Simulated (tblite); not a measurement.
# C7H12: relaxed scan

C7H12, computed with GFN2-xTB relaxed scan under a harmonic restraint, gas phase (tblite 0.8.0).

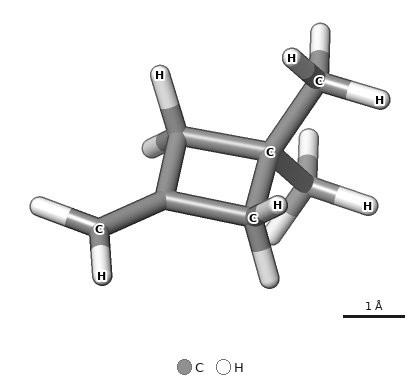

Figure 1. The input geometry (stick view, seen at a tilt).

**Key numbers**

```csv
quantity,value
outcome,converged
hardware,"1 CPU thread, shared host"
wall time,1.1 s
peak memory,0.18 GiB
```

**Input file**
```
{"job": {"xc": "GFN2-xTB", "basis": "xTB", "coordinate": [["t", [1, 2, 3, 6], 1]], "kind": "drive"}, "charge": 0, "multiplicity": 1}
C      2.659337    -0.928475     0.104776
C      1.417370    -0.495246     0.056192
C      0.077265    -1.172240     0.145448
C     -0.601166     0.209857    -0.024148
C     -1.410518     0.649946     1.186707
C     -1.420870     0.340096    -1.299368
C      0.799319     0.865606    -0.111286
H      2.890213    -1.972887     0.233964
H      3.497025    -0.256531     0.017340
H     -0.118064    -1.663753     1.098218
H     -0.124106    -1.881690    -0.656847
H     -2.305057     0.038161     1.288998
H     -1.715429     1.689742     1.082599
H     -0.821157     0.553256     2.096155
H     -0.841068     0.016499    -2.161332
H     -1.720567     1.375086    -1.454426
H     -2.318797    -0.272319    -1.238501
H      1.020023     1.347456    -1.063449
H      1.026444     1.566687     0.691499
```

The first line tells a small driver script what to run in tblite; the rest is the geometry in Å.

Command:
```bash
OMP_NUM_THREADS=1 python <driver script> task.json out
```

**Log**
```
point  coordinate     E/eV
  0      7.800     -573.44368
  1     15.300     -573.41874
  2     22.200     -573.35421
  3     28.500     -573.22907
  4     34.100     -573.02784
```

Hardware used: one thread of Arm Neoverse V1. The machine was shared with other jobs.
